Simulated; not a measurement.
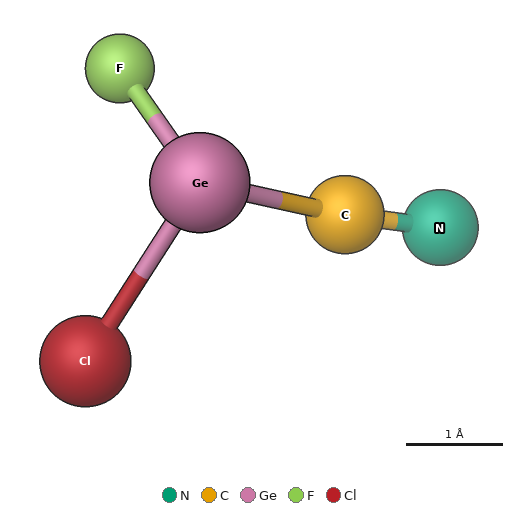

**Figure 1.** The structure (ball-and-stick view, seen at a tilt). Sticks mark near contacts. Bond lengths as drawn: Cl–Ge 2.32 Å, C–Ge 2.07 Å, C–N 1.17 Å and F–Ge 1.80 Å.

**CClFGeN (charge −1): single-point calculation**

- system: CClFGeN, charge −1
- method: B2PLYP/def2-SVP, RKS

The geometry was optimised with r2SCAN/def2-SVP.

**Input**
```yaml
crystal:
  periodic: [false, false, false]
  atoms:
    - {symbol: N, position_ang: [1.127108, -1.272460, 1.603534]}
    - {symbol: C, position_ang: [0.634214, -0.719919, 0.696530]}
    - {symbol: Ge, position_ang: [0.006073, 0.022771, -1.125187]}
    - {symbol: F, position_ang: [-1.730388, -0.328035, -0.809102]}
    - {symbol: Cl, position_ang: [0.012694, 2.224043, -0.407276]}
basis:
  gaussian:
    orbitals: def2-SVP
total_charge: -1
magnetization:
  spin_polarized: false
  initial_magnetization: 0
hamiltonian:
  xc: {name: B2PLYP}
correlation:
  frozen_orbitals: {C: 1, Cl: 5, F: 1, Ge: 9, "N": 1}
```

Run on 1 thread of Arm Neoverse V1, 24 GiB of memory available, shared host.

Launch command:
```bash
dft run in.yaml --threads 1 --pin off --max-ram 3480MiB --events-out events.jsonl --progress --plain --runs-dir runs
```

**Log**
```
Functional definition: B2PLYP
  name "B2PLYP"
  parameter a = 0.53
  parameter c = 0.27
  exchange = (1 - a)*b88_x + a*exact_x
  correlation = (1 - c)*lyp_c + c*(mp2_os + mp2_ss)
887 factors; integrals over basis functions are off by at most 4.7e-4 eV
mean field evaluation 1: about -74245.1369 eV, gradient 3.1e1 eV
mean field evaluation 2: about -74245.2915 eV, gradient 3.1e1 eV
mean field evaluation 4: about -74247.4142 eV, gradient 5.3e0 eV
mean field evaluation 8: about -74247.4820 eV, gradient 4.9e-1 eV
mean field evaluation 16: about -74247.4825 eV, gradient 2.6e-4 eV
mean field -74247.48252711 eV, -2728.5446561201 hartree, gradient 5.7e-6 eV, S^2 0.000000; 0 other end points of the search recorded, 0 dependent functions left out
17 core orbitals not correlated: weight in the atoms' cores, before any rotation towards them, 1.000 or more for the frozen orbitals, at most 0.000 for the correlated occupied ones
reference -74247.48266209 eV, -2728.5446610805 hartree; 19, 19 occupied and 56, 56 virtual orbitals, 887 factors
second order -27.07651502 eV of doubles, -0.00000000 eV of singles
Total energy: -74254.79332115 eV, -2728.8133228455 hartree
```

**Results in brief**

```tsv
quantity	value
outcome	converged
total energy	−2728.813323 hartree
SCF energy	−2728.544661 hartree
basis functions	92
SCF solution under orbital rotations	stable
wall time	6 s
peak memory	0.18 GiB
```
